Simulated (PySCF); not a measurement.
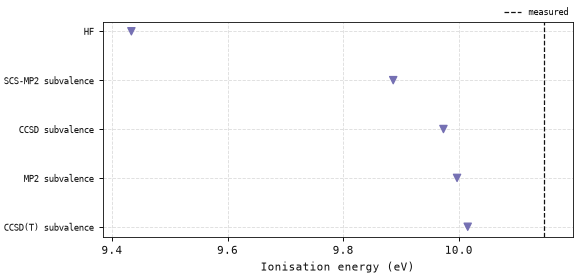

The ionisation energy of Ra⁺ ([Rn] 7s → [Rn]) across levels of theory. PySCF, aug-cc-pwCVTZ-X2C, spin-free X2C-1e, unrestricted single determinants, no spin-orbit coupling. Methods marked “subvalence” freeze 78 core electrons.

Summarise the spread and list the values.

The values run from 9.434 eV (HF) to 10.015 eV (CCSD(T) subvalence). The measured value is 10.147 eV; nearest to it come CCSD(T) subvalence (−0.132) and MP2 subvalence (−0.150), furthest HF (−0.714 eV).

```json
{"Method": "HF", "Ionisation energy (eV)": "9.434"}
{"Method": "MP2 subvalence", "Ionisation energy (eV)": "9.997"}
{"Method": "SCS-MP2 subvalence", "Ionisation energy (eV)": "9.887"}
{"Method": "CCSD subvalence", "Ionisation energy (eV)": "9.973"}
{"Method": "CCSD(T) subvalence", "Ionisation energy (eV)": "10.015"}
```
